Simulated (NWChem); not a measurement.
# the pair CH3AlO···ZnNH3, step by step

We compute the energy (singlet CH6AlNOZn, TPSS-D2/pcseg-1), then a single-point energy (singlet CH3AlO, TPSS-D2/pcseg-1), then a single-point energy (singlet ZnNH3, TPSS-D2/pcseg-1), then the energy (singlet CH3AlO, TPSS-D2/pcseg-1), then the energy (singlet ZnNH3, TPSS-D2/pcseg-1) of CH6AlNOZn and its partners. 

The calculation is run with NWChem 7.3.0.

**1. The system as given**

CH6AlNOZn: 11 atoms, total charge 0, spin state singlet. The two molecules were placed rigidly side by side, at 0.9 times their contact distance; the pair isn't optimised.

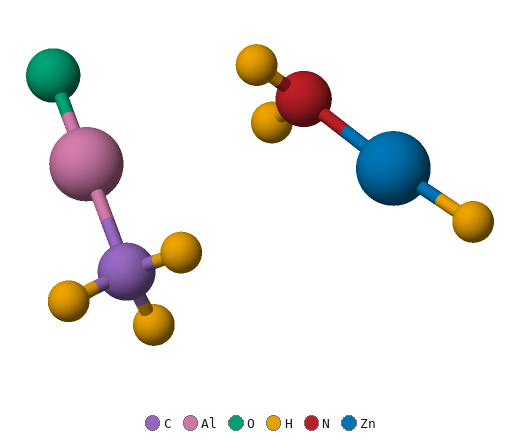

Viewed from a chosen angle; carbon purple, aluminium pink, oxygen teal, hydrogen amber, nitrogen red, zinc blue.

**2. The energy at TPSS-D2/pcseg-1 (run 1)**

m1.nw reads:

```
echo
start m1
title "CH6AlNOZn TPSS"
memory 2200 mb
charge 0

geometry units angstroms noautosym nocenter noautoz
   C    -0.412520    0.498220   -0.315400
   Al    0.696680   -0.841380    0.532500
   O     1.611680   -1.946280    1.232100
   H     0.065180    1.479120   -0.263900
   H    -1.383620    0.560920    0.180800
   H    -0.577420    0.249420   -1.366100
   N     1.886910    2.165130    1.846600
   Zn    1.186560    3.838900    1.754800
   H     2.571380    1.867740    1.167480
   H     1.291110    1.381540    2.068420
   H     0.650180    5.264150    1.761740
end

basis spherical bse
   * library pcseg-1
end

dft
   xc xtpss03 ctpss03
   disp vdw 2
   grid fine
   convergence energy 1e-08
   maxiter 100
   mulliken
   print low
end

task dft energy
```

On the command line:

```
$ nwchem m1.nw > m1.out
```

Output:

```text
[...]
 d= 0,ls=0.0,diis     1  -2193.0447755349 -2.51D+03  4.45D-02  1.93D+00     4.1
[...]
 d= 0,ls=0.0,diis    13  -2193.3234004548 -3.04D-09  2.96D-07  4.26D-09    41.1
         Total DFT energy =    -2193.323400454826
      One electron energy =    -3685.864338644043
           Coulomb energy =     1287.536226568129
    Exchange-Corr. energy =     -112.988763640350
 Nuclear repulsion energy =      318.001842928844
    Dispersion correction =       -0.008367667407
[...]
      Total Density - Mulliken Population Analysis
     ---------------------------------------------
    Atom       Charge   Shell Charges
 -----------   ------   -------------------------------------------------------
    1 C    6     6.56   1.99  0.73  0.49  2.15  1.18  0.02
    2 Al  13    12.31   2.00  1.99  0.75  0.08  5.98  1.14  0.21  0.15
    3 O    8     8.60   2.00  0.94  0.95  2.82  1.90  0.01
    4 H    1     0.89   0.75  0.12  0.02
    5 H    1     0.86   0.76  0.08  0.02
    6 H    1     0.86   0.76  0.08  0.02
    7 N    7     7.63   1.99  0.82  0.68  2.46  1.66  0.01
    8 Zn  30    29.45   2.00  2.00  2.00  0.81  0.17  6.00  6.00  0.52  8.84  1.11  0.00
    9 H    1     0.82   0.73  0.06  0.04
   10 H    1     0.82   0.74  0.04  0.04
[...]
```

Run time: 42 s. Hardware: 1 thread of Intel Xeon 6975P-C (Granite Rapids), shared host; peak memory 0.13 GiB.

**3. CH3AlO: a single-point energy at TPSS-D2/pcseg-1 (run 2)**

ch3alo.nw reads:

```
start ch3alo
title "CH3AlO"
memory 2200 mb
geometry units angstroms noautosym nocenter noautoz
C       -0.412520       0.498220      -0.315400
Al       0.696680      -0.841380       0.532500
O        1.611680      -1.946280       1.232100
H        0.065180       1.479120      -0.263900
H       -1.383620       0.560920       0.180800
H       -0.577420       0.249420      -1.366100
end
basis spherical bse
* library pcseg-1
end
dft
xc xtpss03 ctpss03
mult 1
disp vdw 2
grid fine
convergence energy 1e-08
maxiter 100
mulliken
print low
end
task dft energy
```

On the command line:

```
$ nwchem ch3alo.nw > ch3alo.out
```

Output:

```text
[...]
 d= 0,ls=0.0,diis     1   -357.3518287544 -4.41D+02  7.97D-02  1.48D+00     0.8
[...]
 d= 0,ls=0.0,diis    13   -357.5665640996 -6.76D-12  2.02D-08  4.53D-12     7.9
         Total DFT energy =     -357.566564099609
      One electron energy =     -660.967995157162
           Coulomb energy =      253.320842960395
    Exchange-Corr. energy =      -33.826535840953
 Nuclear repulsion energy =       83.909559255682
    Dispersion correction =       -0.002435317570
[...]
      Total Density - Mulliken Population Analysis
     ---------------------------------------------
    Atom       Charge   Shell Charges
 -----------   ------   -------------------------------------------------------
    1 C    6     6.56   1.99  0.73  0.49  2.15  1.18  0.02
    2 Al  13    12.26   2.00  1.99  0.75  0.07  5.98  1.13  0.18  0.15
    3 O    8     8.61   2.00  0.94  0.95  2.82  1.90  0.01
    4 H    1     0.86   0.76  0.08  0.02
    5 H    1     0.86   0.76  0.08  0.02
    6 H    1     0.86   0.76  0.08  0.02
[...]
```

Wall time 8.4 s (1 thread of Intel Xeon 6975P-C (Granite Rapids), shared host); peak memory 0.12 GiB.

**4. ZnNH3: the energy at TPSS-D2/pcseg-1 (run 3)**

mymol.nw reads:

```
start mymol
title "H3NZn energy"
memory stack 880 mb heap 220 mb global 1100 mb
geometry units atomic noautosym nocenter noautoz
N      3.56574312     4.09150272     3.48956826
Zn     2.24227343     7.25446962     3.31609140
H      4.85920396     3.52951707     2.20621746
H      2.43984430     2.61073223     3.90874731
H      1.22866213     9.94780178     3.32920610
end
basis spherical bse
N library pcseg-1
Zn library pcseg-1
H library pcseg-1
end
dft
xc xtpss03 ctpss03
mult 1
disp vdw 2
grid fine
convergence energy 1e-08
iterations 100
mulliken
print low
end
task dft energy
```

On the command line:

```
$ nwchem mymol.nw > mymol.out
```

Output:

```text
[...]
 d= 0,ls=0.0,diis     1  -1835.6839984850 -1.93D+03  2.44D-02  4.78D-01     1.3
[...]
 d= 0,ls=0.0,diis     8  -1835.7503078848 -7.13D-10  4.39D-06  1.20D-07     7.2
         Total DFT energy =    -1835.750307884823
      One electron energy =    -2744.379403289485
           Coulomb energy =      894.353589742385
    Exchange-Corr. energy =      -79.165141166520
 Nuclear repulsion energy =       93.442272271374
    Dispersion correction =       -0.001625442578
[...]
      Total Density - Mulliken Population Analysis
     ---------------------------------------------
    Atom       Charge   Shell Charges
 -----------   ------   -------------------------------------------------------
    1 N    7     7.65   1.99  0.82  0.67  2.47  1.69  0.01
    2 Zn  30    29.46   2.00  2.00  2.00  0.80  0.18  6.00  6.00  0.52  8.84  1.11  0.00
    3 H    1     0.84   0.74  0.07  0.03
    4 H    1     0.84   0.74  0.07  0.03
    5 H    1     1.21   0.72  0.49  0.01
[...]
```

Wall time 7.8 s (1 thread of Intel Xeon 6975P-C (Granite Rapids), shared host); peak memory 0.12 GiB.

**5. CH3AlO among ghost functions: a single-point energy at TPSS-D2/pcseg-1 (with ghost functions) (run 4)**

geom.nw reads:

```
start geom
title "CH3AlO"
memory stack 880 mb heap 220 mb global 1100 mb

geometry units au noautosym nocenter noautoz
C   -0.77954982   0.94149935  -0.59601962
Al   1.31653440  -1.58997777   1.00627916
O    3.04563380  -3.67793616   2.32833156
H    0.12317235   2.79513171  -0.49869872
H   -2.61466286   1.05998518   0.34166248
H   -1.09116566   0.47133549  -2.58155486
bqN      3.565743     4.091503     3.489568
bqZn     2.242273     7.254470     3.316091
bqH      4.859204     3.529517     2.206217
bqH      2.439844     2.610732     3.908747
bqH      1.228662     9.947802     3.329206
end

basis spherical bse
C library pcseg-1
Al library pcseg-1
O library pcseg-1
H library pcseg-1
bqN library N pcseg-1
bqZn library Zn pcseg-1
bqH library H pcseg-1
end

dft
xc xtpss03 ctpss03
disp vdw 2
grid fine
convergence energy 1e-08
iterations 100
mulliken
print low
end

task dft energy
```

On the command line:

```
$ nwchem geom.nw > geom.out
```

Output:

```text
[...]
 d= 0,ls=0.0,diis     1   -357.3523002956 -4.41D+02  3.97D-02  1.48D+00     3.3
[...]
 d= 0,ls=0.0,diis    13   -357.5669804194 -1.02D-11  1.13D-08  4.05D-12    37.0
         Total DFT energy =     -357.566980419361
      One electron energy =     -660.962239911039
           Coulomb energy =      253.313937983321
    Exchange-Corr. energy =      -33.825796404082
 Nuclear repulsion energy =       83.909553231109
    Dispersion correction =       -0.002435318670
[...]
      Total Density - Mulliken Population Analysis
     ---------------------------------------------
    Atom       Charge   Shell Charges
 -----------   ------   -------------------------------------------------------
    1 C    6     6.57   1.99  0.73  0.50  2.15  1.19  0.02
    2 Al  13    12.27   2.00  1.99  0.76  0.06  5.98  1.13  0.20  0.15
    3 O    8     8.60   2.00  0.94  0.95  2.82  1.90  0.01
    4 H    1     0.85   0.76  0.07  0.02
    5 H    1     0.85   0.76  0.08  0.02
    6 H    1     0.86   0.76  0.08  0.02
    7 X    0     0.00  -0.00 -0.00  0.00 -0.00  0.00  0.00
    8 X    0     0.00   0.00  0.00 -0.00 -0.00  0.00  0.00 -0.00  0.00 -0.00  0.00 -0.00
    9 X    0     0.00   0.00 -0.00  0.00
   10 X    0    -0.01  -0.00 -0.01 -0.00
[...]
```

Run time: 38 s. Hardware: 1 thread of Intel Xeon 6975P-C (Granite Rapids), shared host; peak memory 0.13 GiB.

**6. ZnNH3 among ghost functions: the energy at TPSS-D2/pcseg-1 (with ghost functions) (run 5)**

nw.nw reads:

```
start nw
memory total 2200 mb

geometry noautosym nocenter noautoz
   N        1.886910       2.165130       1.846600
   Zn       1.186560       3.838900       1.754800
   H        2.571380       1.867740       1.167480
   H        1.291110       1.381540       2.068420
   H        0.650180       5.264150       1.761740
   bqC     -0.412520     0.498220    -0.315400
   bqAl     0.696680    -0.841380     0.532500
   bqO      1.611680    -1.946280     1.232100
   bqH      0.065180     1.479120    -0.263900
   bqH     -1.383620     0.560920     0.180800
   bqH     -0.577420     0.249420    -1.366100
end

basis spherical bse
   N library pcseg-1
   Zn library pcseg-1
   H library pcseg-1
   bqC library C pcseg-1
   bqAl library Al pcseg-1
   bqO library O pcseg-1
   bqH library H pcseg-1
end

dft
   xc xtpss03 ctpss03
   mult 1
   disp vdw 2
   grid fine
   convergence energy 1e-08
   iterations 100
   mulliken
   print low
end

task dft energy
```

On the command line:

```
$ nwchem nw.nw > nw.out
```

Output:

```text
[...]
 d= 0,ls=0.0,diis     1  -1835.6876247316 -1.93D+03  1.30D-02  4.72D-01     3.8
[...]
 d= 0,ls=0.0,diis     8  -1835.7541266086  3.21D-09  2.95D-06  2.08D-07    24.6
         Total DFT energy =    -1835.754126608568
      One electron energy =    -2744.247978419304
           Coulomb energy =      894.208785639135
    Exchange-Corr. energy =      -79.155587432859
 Nuclear repulsion energy =       93.442279046369
    Dispersion correction =       -0.001625441910
[...]
      Total Density - Mulliken Population Analysis
     ---------------------------------------------
    Atom       Charge   Shell Charges
 -----------   ------   -------------------------------------------------------
    1 N    7     7.64   1.99  0.82  0.68  2.46  1.67  0.01
    2 Zn  30    29.45   2.00  2.00  2.00  0.81  0.17  6.00  6.00  0.52  8.84  1.11  0.00
    3 H    1     0.83   0.73  0.06  0.03
    4 H    1     0.80   0.73  0.03  0.03
    5 H    1     1.21   0.72  0.49  0.01
    6 X    0    -0.01   0.00  0.00 -0.01 -0.00 -0.00 -0.00
    7 X    0     0.04   0.00  0.00 -0.00  0.02 -0.00  0.00  0.02  0.00
    8 X    0    -0.00   0.00  0.00 -0.00  0.00 -0.00 -0.00
    9 X    0     0.05  -0.00  0.05 -0.00
   10 X    0    -0.00  -0.00 -0.00 -0.00
[...]
```

Wall time 25 s (1 thread of Intel Xeon 6975P-C (Granite Rapids), shared host); peak memory 0.13 GiB.

**7. Outcome**

```
                                                                                                                   quantity           value
                                                                                       run 1, TPSS-D2/pcseg-1: total energy  -2193.32340 Eh
                                                                                  run 1, TPSS-D2/pcseg-1: dispersion energy   -21.97 kJ/mol
                                                                                                       CH3AlO: total energy   -357.56656 Eh
                                                                                                  CH3AlO: dispersion energy    -6.39 kJ/mol
                                                                                                        ZnNH3: total energy  -1835.75031 Eh
                                                                                                   ZnNH3: dispersion energy    -4.27 kJ/mol
                                                                                 CH3AlO among ghost functions: total energy   -357.56698 Eh
                                                                            CH3AlO among ghost functions: dispersion energy    -6.39 kJ/mol
                                                                                  ZnNH3 among ghost functions: total energy  -1835.75413 Eh
                                                                             ZnNH3 among ghost functions: dispersion energy    -4.27 kJ/mol
              interaction energy of the rigid parts CH3AlO and ZnNH3 (parts in their own basis; closest atoms 2.64 Å apart)       -0.178 eV
interaction energy of the rigid parts CH3AlO and ZnNH3 (parts in the whole basis, counterpoise; closest atoms 2.64 Å apart)       -0.062 eV
```

What this shows: The interaction energy of the rigid parts CH3AlO and ZnNH3 (parts in their own basis; closest atoms 2.64 Å apart) is −0.18 eV (−4.1 kcal/mol): the parts attract. Without counterpoise this holds the superposition error of the basis. The interaction energy of the rigid parts CH3AlO and ZnNH3 (parts in the whole basis, counterpoise; closest atoms 2.64 Å apart) is −0.06 eV (−6.0 kJ/mol): the parts attract. The basis-set superposition error is 11.1 kJ/mol. Mulliken charges (CH3AlO) run from -0.61 on O3 to +0.74 on Al2.
